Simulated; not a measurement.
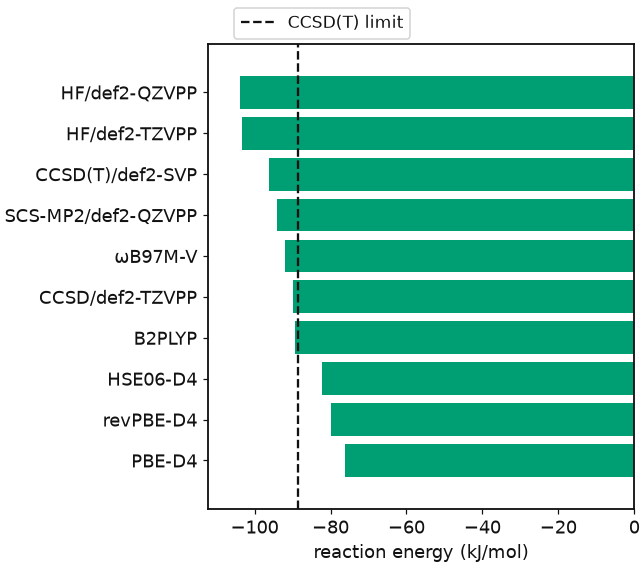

Electronic reaction energy of CH₇AlBN (CN[BH][AlH2]) + BNH₄ (BN) → CH₈B₂N₂ (BNBNC) + AlH₃ ([AlH3]) (SMILES in brackets) at several levels (functionals in def2-TZVPP unless a basis is named), isolated molecules at PBE0-D4 triple-zeta geometries, minima by their frequencies, no zero-point or thermal terms. The line is frozen-core CCSD(T) at the basis limit (MP2 extrapolated from triple and quadruple zeta, plus CCSD(T) less MP2 in a smaller set). B2PLYP holds a correlation term that converges slowly with the basis, so part of the distance to the limit is basis error. No dispersion term is added to B2PLYP. The distance of CCSD(T)/def2-SVP, SCS-MP2/def2-QZVPP and CCSD/def2-TZVPP to the limit includes basis error.

Question: What do zero-point energy and temperature add?

Answer: Zero-point change −6.9 kJ/mol; at 298.15 K and 1 bar the CCSD(T) limit plus thermal terms gives an enthalpy of reaction of −96.5 and a free energy of −88.7 kJ/mol (harmonic PBE0-D4 modes, ideal gas).

Question: Which level comes closest to the line (CCSD(T) limit), and which misses most?

Answer: Closest B2PLYP (−89.4 kJ/mol), against −88.5 kJ/mol; farthest HF/def2-QZVPP (−104.0 kJ/mol).

Note: one conformer of each flexible molecule.
